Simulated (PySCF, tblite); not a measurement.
# C4H6O: protonation, NMR shifts, part 2 of 4

tblite 0.8.0 and PySCF 2.14.0. Atoms count from 0. Earlier steps stand in the parts before.

## 8. Vibrational analysis with GFN2-xTB

The job: settings as JSON, then the geometry in Å.

```
{"job": {"kind": "ir", "xc": "GFN2-xTB", "basis": "xTB"}, "charge": 1, "multiplicity": 1}
O      2.354449     0.120999    -0.121324
C      1.097898     0.063969    -0.034544
C      0.073088     0.959198    -0.573133
C     -1.000674     0.050949     0.059845
C      0.136232    -0.846983     0.595406
H      0.129764     1.987855    -0.207808
H      0.069765     1.041197    -1.663149
H     -1.598923     0.527546     0.829893
H     -1.659392    -0.433308    -0.654021
H      0.216929    -0.921186     1.683173
H      0.156056    -1.873065     0.218790
H      2.882735    -0.580921     0.311138
```

Log:

```text
mode    cm-1     km/mol
  1      87.4      4.12
  2     379.3     15.61
  3     406.8     13.24
  4     538.5     52.27
  5     673.7      2.28
  6     739.0      1.41
  7     755.3    160.14
  8     921.4     12.11
  9     945.3      0.05
 10    1009.3     16.57
 11    1017.5     16.63
 12    1020.7    137.24
 13    1050.7     15.47
 14    1097.7      0.06
 15    1112.6      0.11
 16    1185.5     31.31
 17    1206.5     22.37
 18    1223.4     94.56
 19    1287.1    333.59
 20    1334.4     47.14
 21    1342.0     15.29
 22    1454.8     14.19
 23    1591.5    559.77
 24    2946.2     39.73
 25    2949.6      6.30
 26    2977.5     28.32
 27    2980.9     25.57
 28    3062.9      0.31
 29    3066.2      0.03
 30    3277.1    168.57
ZPE 261.030  H(298)-E 276.908  G(298)-E 187.946 kJ/mol  S 298.38 J/(mol K)
```

The strongest bands and the atoms that carry them (share of the mass-weighted mode):

| cm⁻¹ | km/mol | atoms |
| --- | --- | --- |
| 538 | 52.3 | H11 21 %, H9 16 %, H10 16 %, H6 15 % |
| 755 | 160.1 | H11 40 %, H10 13 %, H9 13 % |
| 1021 | 137.2 | H11 46 %, C2 19 % |
| 1223 | 94.6 | H8 26 %, H7 26 %, C3 26 % |
| 1287 | 333.6 | C1 26 %, C2 16 %, H11 11 % |
| 1334 | 47.1 | H5 38 %, H6 38 %, C1 11 % |
| 1592 | 559.8 | C1 70 %, O0 23 % |
| 3277 | 168.6 | H11 94 % |

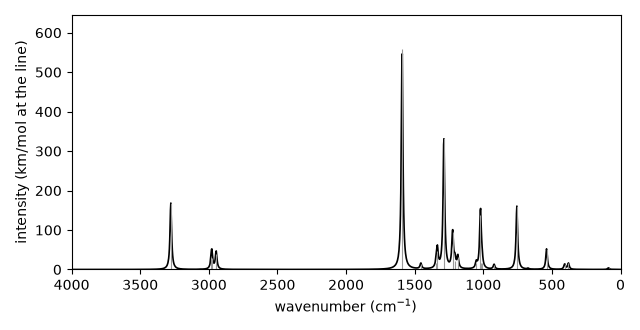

The infrared spectrum from these modes, unscaled. Lines are broadened to a width of 14 cm⁻¹ (Lorentzian).

## 9. Relaxing the molecule at PBE0-D3(BJ)/def2-SVP

This step treats C4H7O+, `[OH+]=C1CCC1`.

The job, as its differences from that of step 8:

```diff
@@ -1,2 +1,2 @@
-{"job": {"kind": "ir", "xc": "GFN2-xTB", "basis": "xTB"}, "charge": 1, "multiplicity": 1}
+{"job": {"xc": "PBE0", "basis": "def2-SVP", "d3": "d3bj", "grid": 1, "kind": "geom"}, "charge": 1, "multiplicity": 1}
 O      2.354449     0.120999    -0.121324
```

Log:

```text
step   0  E = -231.11985500  max force = 0.008987
step   1  E = -231.12162491  max force = 0.001993
step   2  E = -231.12164906  max force = 0.000454
step   3  E = -231.12165087  max force = 0.000198
optimisation converged
```

It took 11 s on 1 thread of AMD EPYC 7R43, shared host.

Along the way:

| step | energy from step 0 (eV) | largest force component (eV/Å) |
| --- | --- | --- |
| 0 | 0.0000 | 0.4621 |
| 1 | -0.0482 | 0.1025 |
| 2 | -0.0488 | 0.0233 |
| 3 | -0.0489 | 0.0102 |

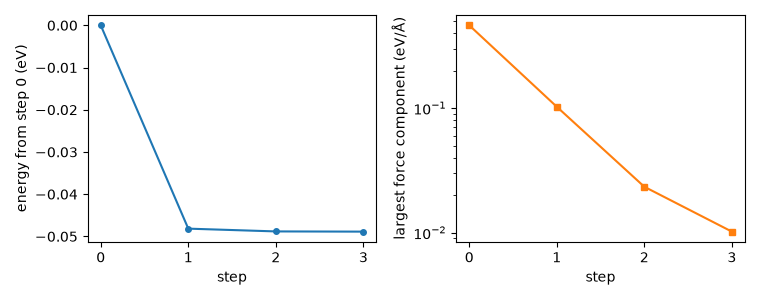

Energy and largest force along the relaxation.

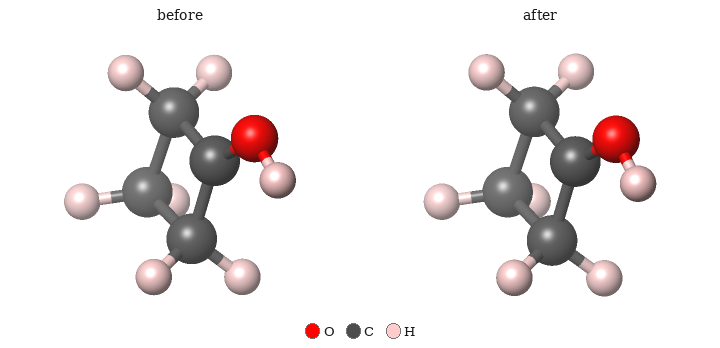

The geometry before (left) and after (right).

Distances of close pairs at the start and the end, largest changes first:

| bond | before (Å) | after (Å) | change (Å) |
| --- | --- | --- | --- |
| C2–H6 | 1.093 | 1.106 | +0.013 |
| C2–H5 | 1.093 | 1.106 | +0.013 |
| C4–H9 | 1.093 | 1.106 | +0.013 |
| C4–H10 | 1.093 | 1.106 | +0.013 |
| C3–H8 | 1.085 | 1.096 | +0.011 |
| C3–H7 | 1.085 | 1.096 | +0.011 |
| C1–C4 | 1.467 | 1.477 | +0.010 |
| C2–C3 | 1.542 | 1.551 | +0.009 |

The end geometry stands in the next job.

| at the end point | value |
| --- | --- |
| point group (found at 0.08 Å tolerance) | Cs |
| rotational constants (GHz, main isotopes) | 10.863, 4.646, 3.468 |

## 10. Harmonic vibrations (C₄H₇O+, [OH+]=C1CCC1): PBE0-D3(BJ)/def2-SVP

The job: settings as JSON, then the geometry in Å.

```
{"job": {"xc": "PBE0", "basis": "def2-SVP", "d3": "d3bj", "grid": 2, "kind": "hessian"}, "charge": 1, "multiplicity": 1}
O      2.339389     0.107477    -0.141604
C      1.084734     0.060225    -0.038074
C      0.074290     0.977993    -0.578671
C     -1.002194     0.061690     0.060535
C      0.124643    -0.858285     0.606302
H      0.170396     2.010157    -0.193121
H      0.101688     1.056079    -1.681605
H     -1.602895     0.544817     0.839952
H     -1.666647    -0.426175    -0.662197
H      0.241318    -0.919728     1.704530
H      0.171943    -1.893672     0.220363
H      2.810812    -0.624782     0.303692
```

Log:

```text
coarse grid: 9776 points
cycle   1  E = -231.0185629764  dE =  1.019e+00  |g| = 5.407e-01  |ddm| = 3.545e+00
cycle   2  E = -230.9505204362  dE =  6.804e-02  |g| = 8.230e-01  |ddm| = 1.157e+00
cycle   3  E = -231.0793820314  dE = -1.289e-01  |g| = 1.070e-01  |ddm| = 6.571e-01
cycle   4  E = -231.0816169254  dE = -2.235e-03  |g| = 4.052e-02  |ddm| = 1.261e-01
cycle   5  E = -231.0819893899  dE = -3.725e-04  |g| = 4.595e-03  |ddm| = 3.950e-02
cycle   6  E = -231.0819936525  dE = -4.263e-06  |g| = 1.444e-03  |ddm| = 7.042e-03
final grid: 93648 points
cycle   7  E = -231.1216467129  dE = -1.406e-05  |g| = 9.043e-03  |ddm| = 2.514e-02
cycle   8  E = -231.1216169328  dE =  2.978e-05  |g| = 1.523e-02  |ddm| = 1.854e-02
cycle   9  E = -231.1216640010  dE = -4.707e-05  |g| = 9.983e-04  |ddm| = 1.142e-02
cycle  10  E = -231.1216642174  dE = -2.165e-07  |g| = 1.216e-04  |ddm| = 9.060e-04
cycle  11  E = -231.1216642209  dE = -3.465e-09  |g| = 3.194e-05  |ddm| = 1.718e-04
cycle  12  E = -231.1216642211  dE = -2.037e-10  |g| = 1.347e-05  |ddm| = 4.358e-05
cycle  13  E = -231.1216642211  dE = -4.331e-11  |g| = 1.305e-06  |ddm| = 1.665e-05
converged SCF energy = -231.1216642211

mode    cm-1
  1     -47.7
  2     384.7
  3     434.6
  4     477.9
  5     676.9
  6     735.4
  7     775.3
  8     900.7
  9     959.8
 10     971.5
 11    1003.2
 12    1073.6
 13    1078.3
 14    1200.0
 15    1212.6
 16    1213.7
 17    1249.5
 18    1260.3
 19    1323.6
 20    1347.7
 21    1430.5
 22    1462.7
 23    1713.4
 24    3054.2
 25    3063.2
 26    3109.8
 27    3111.4
 28    3143.5
 29    3219.0
 30    3696.8
ZPE 271.143  H(298)-E 287.171  G(298)-E 197.767 kJ/mol  S 299.86 J/(mol K)
```

It took 1.7 min on 1 thread of AMD EPYC 7R43, shared host; peak memory 1.6 GiB.

Zero-point energy 271.14 kJ/mol (xTB gave 261.03). The log holds an imaginary mode, so this geometry is no minimum and the value is not that of one.

## 11. Relaxing the molecule at PBE0-D3(BJ)/def2-SVP

This step treats C₄H₇O+, `[OH+]=C1CCC1`.

The job: settings as JSON, then the geometry in Å.

```
{"job": {"xc": "PBE0", "basis": "def2-SVP", "d3": "d3bj", "grid": 1, "kind": "geom"}, "charge": 1, "multiplicity": 1}
O      2.337146     0.084491    -0.177115
C      1.085628     0.072205    -0.019497
C      0.076016     0.999506    -0.545494
C     -1.003906     0.033099     0.016309
C      0.126386    -0.836946     0.639347
H      0.139420     2.001559    -0.068489
H      0.140302     1.171367    -1.639856
H     -1.698722     0.480265     0.744938
H     -1.578721    -0.489946    -0.765649
H      0.208469    -0.801352     1.747532
H      0.212410    -1.903262     0.343684
H      2.807474    -0.659559     0.249951
```

Log:

```text
step   0  E = -231.12157459  max force = 0.003026
step   1  E = -231.11636158  max force = 0.029291
step   2  E = -231.12066420  max force = 0.010278
step   3  E = -231.12163062  max force = 0.001394
step   4  E = -231.12164840  max force = 0.000311
step   5  E = -231.12164992  max force = 0.000143
optimisation converged
```

Run time: 17 s. Hardware: 1 thread of AMD EPYC 7R43, shared host; peak memory 0.55 GiB.

Relaxation path: (the energy doesn't fall at every step)

| step | energy from step 0 (eV) | largest force component (eV/Å) |
| --- | --- | --- |
| 0 | 0.0000 | 0.1556 |
| 1 | 0.1419 | 1.5062 |
| 2 | 0.0248 | 0.5285 |
| 3 | -0.0015 | 0.0717 |
| 4 | -0.0020 | 0.0160 |
| 5 | -0.0020 | 0.0074 |

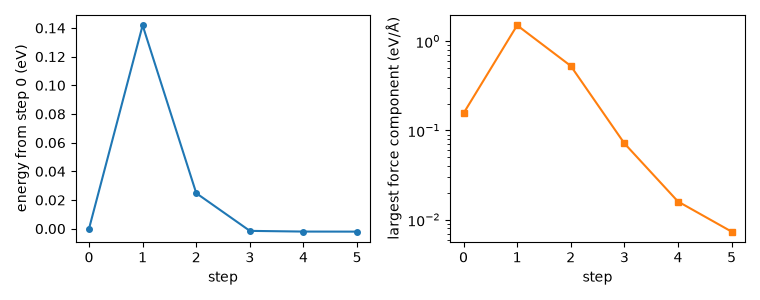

Energy and force, step by step.

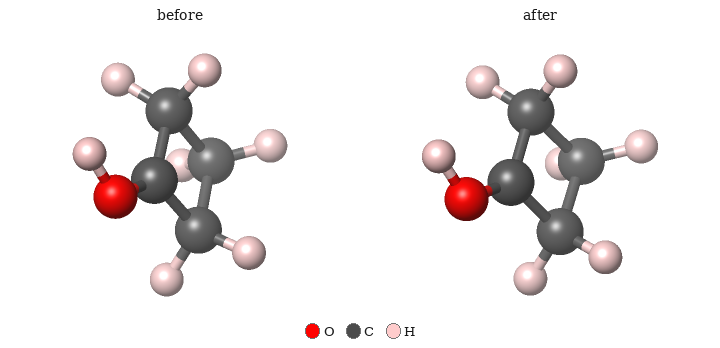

Before and after, at one scale.

Close pairs (by a distance rule), those that changed most:

| bond | before (Å) | after (Å) | change (Å) |
| --- | --- | --- | --- |
| C3–H8 | 1.102 | 1.096 | -0.006 |
| C3–H7 | 1.102 | 1.096 | -0.006 |
| C4–H9 | 1.112 | 1.107 | -0.005 |
| C2–H5 | 1.112 | 1.107 | -0.005 |
| C4–H10 | 1.110 | 1.105 | -0.004 |
| C2–H6 | 1.110 | 1.105 | -0.004 |
| C3–C4 | 1.557 | 1.554 | -0.003 |
| C2–C3 | 1.554 | 1.552 | -0.003 |

The final coordinates are the input of the step that follows.

| at the end point | value |
| --- | --- |
| point group (found at 0.08 Å tolerance) | C1 |
| rotational constants (GHz, main isotopes) | 10.856, 4.648, 3.471 |

## 12. Harmonic vibrations (C₄H₇O+, [OH+]=C1CCC1): PBE0-D3(BJ)/def2-SVP

The job: settings as JSON, then the geometry in Å.

```
{"job": {"xc": "PBE0", "basis": "def2-SVP", "d3": "d3bj", "grid": 2, "kind": "hessian"}, "charge": 1, "multiplicity": 1}
O      2.308093    -0.061856    -0.365121
C      1.075892     0.003796    -0.111195
C      0.091117     1.004344    -0.540984
C     -0.989963     0.142064     0.162651
C      0.119683    -0.836777     0.636668
H      0.290902     2.005001    -0.112613
H      0.035933     1.140479    -1.636469
H     -1.525745     0.648816     0.973306
H     -1.713006    -0.312213    -0.524988
H      0.326831    -0.858200     1.723438
H      0.071653    -1.887648     0.297014
H      2.760981    -0.836380     0.024530
```

Log:

```text
coarse grid: 9776 points
cycle   1  E = -231.0191950052  dE =  1.019e+00  |g| = 5.409e-01  |ddm| = 3.544e+00
cycle   2  E = -230.9510269632  dE =  6.817e-02  |g| = 8.235e-01  |ddm| = 1.157e+00
cycle   3  E = -231.0800610704  dE = -1.290e-01  |g| = 1.068e-01  |ddm| = 6.570e-01
cycle   4  E = -231.0822862394  dE = -2.225e-03  |g| = 4.058e-02  |ddm| = 1.261e-01
cycle   5  E = -231.0826598205  dE = -3.736e-04  |g| = 4.596e-03  |ddm| = 3.951e-02
cycle   6  E = -231.0826640880  dE = -4.268e-06  |g| = 1.436e-03  |ddm| = 7.027e-03
final grid: 93648 points
cycle   7  E = -231.1216522987  dE = -1.388e-05  |g| = 8.836e-03  |ddm| = 2.402e-02
cycle   8  E = -231.1216239425  dE =  2.836e-05  |g| = 1.486e-02  |ddm| = 1.799e-02
cycle   9  E = -231.1216688754  dE = -4.493e-05  |g| = 9.977e-04  |ddm| = 1.115e-02
cycle  10  E = -231.1216690920  dE = -2.165e-07  |g| = 1.130e-04  |ddm| = 9.025e-04
cycle  11  E = -231.1216690949  dE = -2.922e-09  |g| = 3.055e-05  |ddm| = 1.570e-04
cycle  12  E = -231.1216690951  dE = -1.841e-10  |g| = 1.285e-05  |ddm| = 4.274e-05
cycle  13  E = -231.1216690951  dE = -3.962e-11  |g| = 1.200e-06  |ddm| = 1.545e-05
converged SCF energy = -231.1216690951

mode    cm-1
  1     -43.3
  2     384.9
  3     434.7
  4     480.6
  5     677.7
  6     736.0
  7     775.6
  8     901.3
  9     957.8
 10     972.4
 11    1003.2
 12    1074.5
 13    1078.4
 14    1199.7
 15    1211.9
 16    1213.4
 17    1249.4
 18    1260.0
 19    1324.5
 20    1348.4
 21    1430.8
 22    1462.8
 23    1713.5
 24    3053.7
 25    3062.3
 26    3111.5
 27    3113.1
 28    3144.5
 29    3220.3
 30    3696.2
ZPE 271.170  H(298)-E 287.215  G(298)-E 197.725 kJ/mol  S 300.15 J/(mol K)
```

It took 1.8 min on 1 thread of AMD EPYC 7R43, shared host; peak memory 1.6 GiB.

Zero-point energy 271.17 kJ/mol (xTB gave 261.03). The log holds an imaginary mode, so this geometry is no minimum and the value is not that of one.

## 13. Single point (C₄H₇O+, [OH+]=C1CCC1): wB97X-D3(BJ)/def2-TZVP

Geometry: PBE0-D3(BJ)/def2-SVP.

The job, as its differences from that of step 12:

```diff
@@ -1,2 +1,2 @@
-{"job": {"xc": "PBE0", "basis": "def2-SVP", "d3": "d3bj", "grid": 2, "kind": "hessian"}, "charge": 1, "multiplicity": 1}
+{"job": {"kind": "sp", "xc": "wB97X", "basis": "def2-TZVP", "d3": "d3bj", "grid": 2}, "charge": 1, "multiplicity": 1}
 O      2.308093    -0.061856    -0.365121
```

Log:

```text
coarse grid: 9776 points
cycle   1  E = -231.6608367972  dE =  1.343e+00  |g| = 5.918e-01  |ddm| = 2.484e+00
cycle   2  E = -231.6776591538  dE = -1.682e-02  |g| = 6.132e-01  |ddm| = 8.681e-01
cycle   3  E = -231.7426565352  dE = -6.500e-02  |g| = 7.780e-02  |ddm| = 3.221e-01
cycle   4  E = -231.7436971689  dE = -1.041e-03  |g| = 3.306e-02  |ddm| = 8.625e-02
cycle   5  E = -231.7439186927  dE = -2.215e-04  |g| = 5.372e-03  |ddm| = 4.038e-02
cycle   6  E = -231.7439290288  dE = -1.034e-05  |g| = 1.452e-03  |ddm| = 1.258e-02
cycle   7  E = -231.7439301211  dE = -1.092e-06  |g| = 3.818e-04  |ddm| = 4.036e-03
final grid: 93648 points
cycle   8  E = -231.7327815859  dE = -4.498e-05  |g| = 3.705e-03  |ddm| = 4.917e-02
cycle   9  E = -231.7327817011  dE = -1.152e-07  |g| = 3.755e-03  |ddm| = 4.704e-03
cycle  10  E = -231.7327841103  dE = -2.409e-06  |g| = 4.475e-04  |ddm| = 2.018e-03
cycle  11  E = -231.7327841448  dE = -3.453e-08  |g| = 1.622e-04  |ddm| = 4.320e-04
cycle  12  E = -231.7327841515  dE = -6.691e-09  |g| = 2.698e-05  |ddm| = 1.282e-04
converged SCF energy = -231.7327841515
```

It took 6.5 s on 1 thread of AMD EPYC 7R43, shared host; peak memory 0.65 GiB.

## 14. Single point (C4H6O): wB97X-D3(BJ)/def2-TZVP in dimethylsulfoxide

Geometry: PBE0-D3(BJ)/def2-SVP.

The job: settings as JSON, then the geometry in Å.

```
{"job": {"kind": "sp", "xc": "wB97X", "basis": "def2-TZVP", "d3": "d3bj", "grid": 2, "solvent": "dimethylsulfoxide"}, "charge": 0, "multiplicity": 1}
O      2.328768    -0.190602    -0.254286
C      1.145411    -0.091939    -0.125060
C      0.113981     0.937019    -0.583889
C     -0.980081     0.077695     0.095233
C      0.081688    -0.948995     0.558698
H      0.280078     1.940737    -0.160849
H      0.051011     1.037819    -1.679219
H     -1.509283     0.583098     0.914386
H     -1.728356    -0.329590    -0.598139
H      0.229510    -1.043215     1.646468
H     -0.000019    -1.964421     0.139076
```

Log:

```text
final grid: 88272 points
cycle   1  E = -231.4205487136  dE = -1.057e-03  |g| = 3.877e-02  |ddm| = 1.602e-01
cycle   2  E = -231.4205202238  dE =  2.849e-05  |g| = 4.618e-02  |ddm| = 5.813e-02
cycle   3  E = -231.4208769311  dE = -3.567e-04  |g| = 4.391e-03  |ddm| = 2.732e-02
cycle   4  E = -231.4208883105  dE = -1.138e-05  |g| = 9.517e-04  |ddm| = 1.451e-02
cycle   5  E = -231.4208886767  dE = -3.662e-07  |g| = 3.252e-04  |ddm| = 2.651e-03
cycle   6  E = -231.4208887188  dE = -4.213e-08  |g| = 7.489e-05  |ddm| = 9.841e-04
cycle   7  E = -231.4208887223  dE = -3.502e-09  |g| = 2.315e-05  |ddm| = 4.001e-04
converged SCF energy = -231.4208887223
```

Wall time 6 s (1 thread of AMD EPYC 7R43, shared host); peak memory 0.73 GiB.

## 15. Single point (C₄H₇O+, [OH+]=C1CCC1): wB97X-D3(BJ)/def2-TZVP in dimethylsulfoxide

Geometry: PBE0-D3(BJ)/def2-SVP.

The job: settings as JSON, then the geometry in Å.

```
{"job": {"kind": "sp", "xc": "wB97X", "basis": "def2-TZVP", "d3": "d3bj", "grid": 2, "solvent": "dimethylsulfoxide"}, "charge": 1, "multiplicity": 1}
O      2.308093    -0.061856    -0.365121
C      1.075892     0.003796    -0.111195
C      0.091117     1.004344    -0.540984
C     -0.989963     0.142064     0.162651
C      0.119683    -0.836777     0.636668
H      0.290902     2.005001    -0.112613
H      0.035933     1.140479    -1.636469
H     -1.525745     0.648816     0.973306
H     -1.713006    -0.312213    -0.524988
H      0.326831    -0.858200     1.723438
H      0.071653    -1.887648     0.297014
H      2.760981    -0.836380     0.024530
```

Log:

```text
final grid: 93648 points
cycle   1  E = -231.8316210033  dE = -1.186e-03  |g| = 2.017e-02  |ddm| = 2.449e-01
cycle   2  E = -231.8317070505  dE = -8.605e-05  |g| = 1.624e-02  |ddm| = 6.323e-02
cycle   3  E = -231.8317566631  dE = -4.961e-05  |g| = 4.049e-03  |ddm| = 1.343e-02
cycle   4  E = -231.8317615139  dE = -4.851e-06  |g| = 1.554e-03  |ddm| = 1.057e-02
cycle   5  E = -231.8317623402  dE = -8.264e-07  |g| = 3.059e-04  |ddm| = 4.529e-03
cycle   6  E = -231.8317623767  dE = -3.650e-08  |g| = 6.072e-05  |ddm| = 7.829e-04
cycle   7  E = -231.8317623793  dE = -2.613e-09  |g| = 2.037e-05  |ddm| = 3.033e-04
converged SCF energy = -231.8317623793
```

Run time: 6.7 s. Hardware: 1 thread of AMD EPYC 7R43, shared host; peak memory 0.78 GiB.

(Part 2 of 4 ends here.)
